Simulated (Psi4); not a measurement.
# CH3O (hydroxymethyl radical): UTPSS/def2-TZVPP

Aim: the vertical doublet–quartet gap of CH3O (hydroxymethyl radical) at UTPSS/def2-TZVPP, from 2 runs. 

The calculation is run with Psi4 1.11.

**1. The system as given**

CH3O has 5 atoms, charge 0, and is taken as a doublet. SMILES: `[CH2]O`. The shape is that of a PBE0-D4/def2-TZVP optimisation. This is one conformer, not always the lowest.

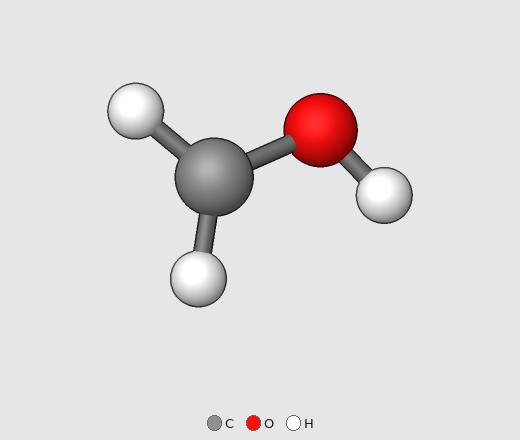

Viewed from a chosen angle; carbon grey, oxygen red, hydrogen white.

**2. Energy and gradient at UTPSS/def2-TZVPP**

File ch3o.dat:

```
memory 1.6 GB

molecule m {
  0 2
  C
  O 1 R2
  H 1 R3 2 A3
  H 1 R4 3 A4 2 D4
  H 2 R5 1 A5 3 D5

  R2 = 1.356634
  R3 = 1.079937
  A3 = 113.90508
  R4 = 1.083678
  A4 = 121.24353
  D4 = -153.31753
  R5 = 0.960306
  A5 = 109.57834
  D5 = -175.79813
  symmetry c1
  no_reorient
  no_com
}

set {
  basis                def2-TZVPP
  reference            uks
  puream               true
  e_convergence        1e-09
  d_convergence        1e-08
  scf_type             pk
  dft_radial_points    99
  dft_spherical_points 590
  maxiter              100
}

e_tot = gradient('tpss')
```

Command:

```sh
psi4 -n 1 ch3o.dat ch3o.out
```

ch3o.out, shortened:

```text
[...]
  Running in c1 symmetry.
[...]
  Nuclear repulsion =   35.444449488791371
[...]
  Multiplicity = 2
[...]
  Nalpha       = 9
  Nbeta        = 8
[...]
    Number of basis functions: 104
[...]
   @UKS iter   1:  -114.92226991270445   -2.31914e-01   6.58210e-03 ADIIS/DIIS
[...]
   @UKS iter  12:  -115.12725695435064   -3.22586e-12   4.00006e-09 DIIS
[...]
   @S^2 Observed:                7.541390954E-01
[...]
    Orbital Energies [Eh]
    ---------------------
    Alpha Occupied:
       1A    -18.918452     2A    -10.027951     3A     -0.995556
       4A     -0.622418     5A     -0.486902     6A     -0.409759
       7A     -0.356090     8A     -0.315473     9A     -0.140623
    Alpha Virtual:
      10A      0.010946    11A      0.066902    12A      0.109034
      13A      0.145996    14A      0.204181    15A      0.206617
      16A      0.255319    17A      0.300590    18A      0.341888
      19A      0.415869    20A      0.435301    21A      0.452354
      22A      0.454089    23A      0.501449    24A      0.566669
      25A      0.681256    26A      0.682627    27A      0.721477
[...]
  @UKS Final Energy:  -115.12725695435064
   => Energetics <=
    Nuclear Repulsion Energy =             35.4444494887913706
    One-Electron Energy =                -226.4747538232125805
    Two-Electron Energy =                  91.0402172911852290
    DFT Exchange-Correlation Energy =     -15.1371699111146736
    Empirical Dispersion Energy =           0.0000000000000000
    VV10 Nonlocal Energy =                  0.0000000000000000
    Total Energy =                       -115.1272569543506421
[...]
 Multipole Moments:
 ------------------------------------------------------------------------------------
     Multipole            Electronic (a.u.)      Nuclear  (a.u.)        Total (a.u.)
 ------------------------------------------------------------------------------------
 L = 1.  Multiply by 2.5417464519 to convert [e a0] to [Debye]
 Dipole X            :         -0.2099429            0.4080288            0.1980859
 Dipole Y            :          0.1083691           -0.6466157           -0.5382466
 Dipole Z            :          1.3621676           -1.3622012           -0.0000336
 Magnitude           :                                                    0.5735394
[...]
  -Total Gradient:
     Atom            X                  Y                   Z
    ------   -----------------  -----------------  -----------------
       1        0.001785990510     0.000424854066     0.013495898936
       2        0.000274585844    -0.007027214346    -0.011800762874
       3       -0.000398347339    -0.001675857941     0.000204885375
       4       -0.001086220154     0.001419964696     0.000818771850
       5       -0.000573049065     0.006859348714    -0.002720887371
[...]
```

Wall time 2.2 min (1 thread of AMD EPYC 7R43 (Zen 3), shared host); peak memory 0.68 GiB.

**3. The quartet, same level**

File job.py:

```python
import psi4

psi4.set_memory('1600 MB')
psi4.set_num_threads(1)
psi4.core.set_output_file('run.log', False)

geom = psi4.geometry("""
0 4
C     -0.61831839    -0.59261811     0.03817247
O      0.50909222     1.70207632     0.22714508
H     -2.59875137    -0.50361201    -0.44635331
H      0.51835188    -2.22912094    -0.43463701
H      2.28373402     1.48400193     0.53743811
units au
symmetry c1
""")

options = {'basis': 'def2-TZVPP', 'reference': 'uks', 'puream': True, 'e_convergence': 1e-09, 'd_convergence': 1e-08, 'scf_type': 'pk', 'dft_radial_points': 99, 'dft_spherical_points': 590, 'maxiter': 100}
psi4.set_options(options)

e_tot, wfn = psi4.gradient("tpss", molecule=geom, return_wfn=True)
psi4.oeprop(wfn, "MAYER_INDICES", "DIPOLE", "WIBERG_LOWDIN_INDICES", title="TPSS")
print('gradient / Eh bohr^-1')
print(e_tot.np.round(6))
print(f'energy = {wfn.energy():.10f} Eh')
```

Command:

```sh
python job.py
```

run.log, shortened:

```text
[...]
  Running in c1 symmetry.
[...]
  Nuclear repulsion =   35.444448540295475
[...]
  Multiplicity = 4
[...]
  Nalpha       = 10
  Nbeta        = 7
[...]
    Number of basis functions: 104
[...]
   @UKS iter   1:  -114.64770897112567    4.26472e-02   5.38520e-03 DIIS/ADIIS
[...]
   @UKS iter  15:  -114.81422191681879   -1.33582e-12   2.57854e-09 DIIS
[...]
   @S^2 Observed:                3.754985892E+00
[...]
  @UKS Final Energy:  -114.81422191681879
   => Energetics <=
    Nuclear Repulsion Energy =             35.4444485402954754
    One-Electron Energy =                -224.5900726158805867
    Two-Electron Energy =                  89.3585819959528180
    DFT Exchange-Correlation Energy =     -15.0271798371865000
    Empirical Dispersion Energy =           0.0000000000000000
    VV10 Nonlocal Energy =                  0.0000000000000000
    Total Energy =                       -114.8142219168187950
[...]
  -Total Gradient:
     Atom            X                  Y                   Z
    ------   -----------------  -----------------  -----------------
       1        0.060451477418     0.021475786949    -0.018800444218
       2        0.095800302157    -0.032126022849     0.060522547529
       3        0.010125862142     0.008176326738    -0.008335617954
       4       -0.021372895622     0.000094282500     0.020923383235
       5       -0.145005510868     0.002377289832    -0.054312438762
[...]
 Multipole Moments:
 ------------------------------------------------------------------------------------
     Multipole            Electronic (a.u.)      Nuclear  (a.u.)        Total (a.u.)
 ------------------------------------------------------------------------------------
 L = 1.  Multiply by 2.5417464519 to convert [e a0] to [Debye]
 Dipole X            :         -1.4018844            0.0575651           -1.3443194
 Dipole Y            :          0.9618052           -1.5213435           -0.5595383
 Dipole Z            :          0.0421767           -0.3498463           -0.3076696
 Magnitude           :                                                    1.4882669
[...]
```

The script printed:

```text
gradient / Eh bohr^-1
[[ 6.04510e-02  2.14760e-02 -1.88000e-02]
 [ 9.58000e-02 -3.21260e-02  6.05230e-02]
 [ 1.01260e-02  8.17600e-03 -8.33600e-03]
 [-2.13730e-02  9.40000e-05  2.09230e-02]
 [-1.45006e-01  2.37700e-03 -5.43120e-02]]
energy = -114.8142219168 Eh
```

It took 2.3 min on 1 thread of AMD EPYC 7R43 (Zen 3), shared host; peak memory 0.69 GiB.

**4. What came out**

Level: UTPSS/def2-TZVPP.

| quantity | value |
| --- | --- |
| doublet: total energy | -115.12726 Eh |
| doublet: dipole moment | 1.46 D |
| doublet: HOMO energy (highest over α and β) | -3.83 eV |
| doublet: LUMO energy (lowest over α and β) | -1.44 eV |
| doublet: ⟨S²⟩ | 0.754 |
| doublet: largest force on an atom | 0.706 eV/Å |
| quartet: total energy | -114.81422 Eh |
| quartet: dipole moment | 3.78 D |
| quartet: HOMO energy (highest over α and β) | -1.18 eV |
| quartet: ⟨S²⟩ | 3.755 |
| quartet: largest force on an atom | 7.963 eV/Å |
| vertical energy of the quartet above the doublet | 8.518 eV |

**Reading.** At this shape the quartet lies 8.52 eV (196 kcal/mol) above the doublet. The largest force (doublet) is 0.71 eV/Å: the shape isn't a stationary point for this species at this level.
